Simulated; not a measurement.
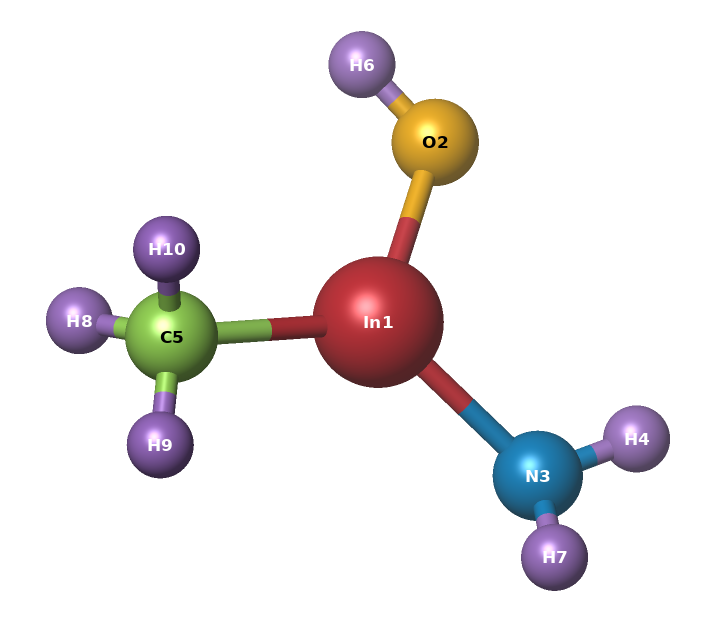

Numbered structure. The geometry was computed by an optimisation with PBE0-D4/def2-TZVP.

> What is the geometry at O2?

O2 has 2 neighbours (In1 at 2.00, H6 at 0.96 Å); the arrangement is bent.

> How are the neighbours of atom 5 arranged?

C5 has 4 neighbours (In1 at 2.14, H8 at 1.09, H9 at 1.09, H10 at 1.09 Å); the arrangement is tetrahedral.

> Describe the coordination of atom 1.

In1 has 3 neighbours (O2 at 2.00, N3 at 2.01, C5 at 2.14 Å); the arrangement is trigonal planar.

Timing: the PBE0-D4/def2-TZVP run behind this (10 atoms in its input) needed 69 s (wall time) on 4 threads of Arm Neoverse V1. The host was shared with other jobs. The program was a development build.
